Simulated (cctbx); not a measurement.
# Bonding in the diffraction of CrB₂

CrB₂, hexagonal, space group P6/mmm (No. 191), a = 2.971 Å and c = 3.029 Å. Static structure factors of the conventional cell, from a density by PBE in GPAW (a 550 eV cutoff and 9 × 9 × 8 k-points), are set against those of free spherical atoms at the same places. The geometry is the one relaxed with PBE. The run is spin-polarised and started ferromagnetic. The right panel gives the relative changes of the structure factors for X-rays and for electrons, without the weakest reflections.

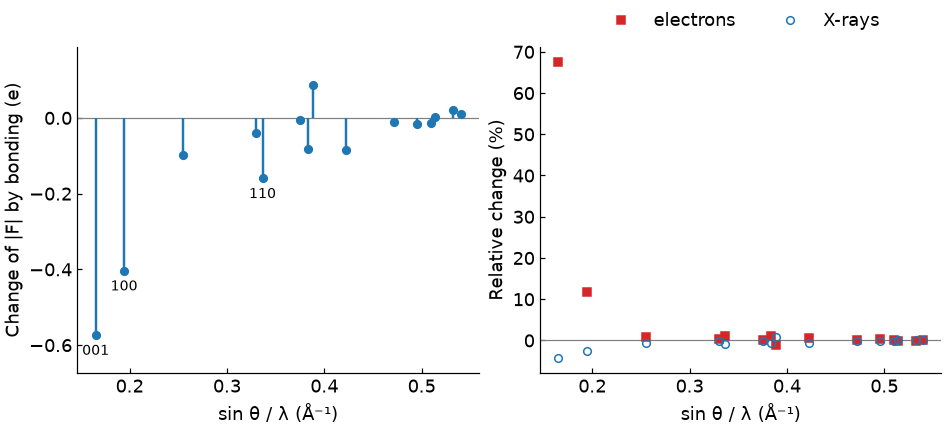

Among the reflections shown the largest change is on 001: |F| goes from 13.15 to 12.57 e, a change of −4.4 %. Past 0.33 Å⁻¹ no reflection shown changes by more than 0.16 e. The outer electrons, which bonding moves, are spread out in space, so they scatter to low angles; the compact cores rule the rest. Electrons feel the nuclei and the electrons together, and at low angles the two nearly cancel, so the same change of density weighs more: for electrons the structure factor of 001 changes by 67.6 %, for X-rays by −4.4 %.

Values given without a source come from calculations.

Wall times in the study that this comes from, which may hold more runs than are used here (CrB2), on shared hosts:

| program | run | level | atoms | k-mesh | cutoff | hardware | wall time |
| --- | --- | --- | --- | --- | --- | --- | --- |
| GPAW | SCF and density | PBE, spin-polarised | 3 | 9×9×8 | 550 eV | 4 MPI ranks of Arm Neoverse V1 | 14 s |
| cctbx | structure factors | – | – | – | – | 1 thread of Arm Neoverse V1 | 0.28 s |

Each time is that of one step. Some steps read the files of earlier runs, which need not all be listed here.
